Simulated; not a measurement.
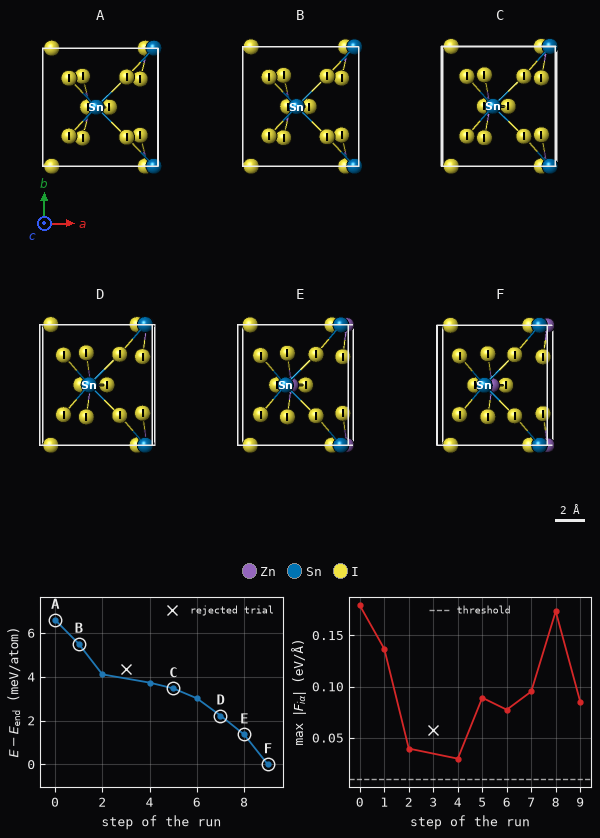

Frames of a relaxation of solid ZnSnI$_{6}$ (built on the MoWO6-8 type type), marked on the history of the run. The picture is a ball-and-stick view of the conventional cell (2 times the calculation's cell), seen along the c axis. Lengths and directions refer to the drawn axes.

The calculation used DFT, r2SCAN+rVV10, plane waves, PAW. Set-up: plane-wave cutoff 500 eV; k-point mesh 4 × 4 × 2; occupations fermi dirac; smearing width 0.03 eV; no spin polarisation; cell and atoms relaxed; force threshold 0.01 eV/Å; at most 120 steps.

Q: Describe the path.

A: The run was cut off at its time limit before the relaxation converged, so the last structure is only a point on the way. The largest moves relative to the cell, 0.59 Å, are those of I atoms. By element the largest moves are I 0.59 Å, Sn 0.37 Å, Zn 0.34 Å. Cell: a 8.181 → 7.927 Å (−3.1 %), b 8.148 → 8.272 Å (+1.5 %), c 12.189 → 12.710 Å (+4.3 %), β 103.2° → 107.8°. Volume +0.3 %. Some distances before and after: I–Sn 3.249 → 3.386 Å, I–Sn 2.998 → 2.963 Å, I–Sn 2.719 → 2.696 Å, I–Sn 2.970 → 2.980 Å. Among the angles between lasting bonds that change: Zn–I–Sn 132.5° → 139.7°, I–Zn–I 117.8° → 121.6°, I–Sn–I 86.6° → 83.7°. The space group stays Cm (No. 8). Over 8 accepted moves (9 points after the start) the energy falls by 6.6 meV per atom. The largest force component goes from 0.18 to 0.085 eV/Å. The pressure goes from 0.22 to −0.01 GPa. The line search rejected the trial step at point 3 of the run, counted from 0. The run took 7.6 min on 4 threads of Arm Neoverse V1 (shared host), peak memory 2 GiB. From step 0 to 1: an I atom moves most (0.18 Å), volume +3.5 %, energy −1.1 meV per atom. From step 1 to 5: an I atom moves most (0.15 Å), volume −2.0 %, energy −2.0 meV per atom. From step 5 to 7: I atoms move most (0.20 Å), energy −1.2 meV per atom. From step 7 to 8: an I atom moves most (0.18 Å), volume −1.1 %, energy −0.9 meV per atom. From step 8 to 9: an I atom moves most (0.10 Å), energy −1.4 meV per atom.

```csv
step,"E − E(0), meV/atom","largest force component, eV/Å","pressure, GPa","volume, Å³/atom",note
0,0.00,0.1792,0.22,49.436,
1,-1.09,0.1367,0.00,51.154,
2,-2.49,0.0395,-0.03,50.701,
3,-2.24,0.0574,-0.04,50.717,rejected
4,-2.87,0.0297,-0.02,50.475,
5,-3.13,0.0891,0.04,50.147,
6,-3.58,0.0774,0.01,50.153,
7,-4.37,0.0952,-0.05,50.143,
8,-5.23,0.1734,-0.02,49.601,
9,-6.60,0.0852,-0.01,49.591,
```
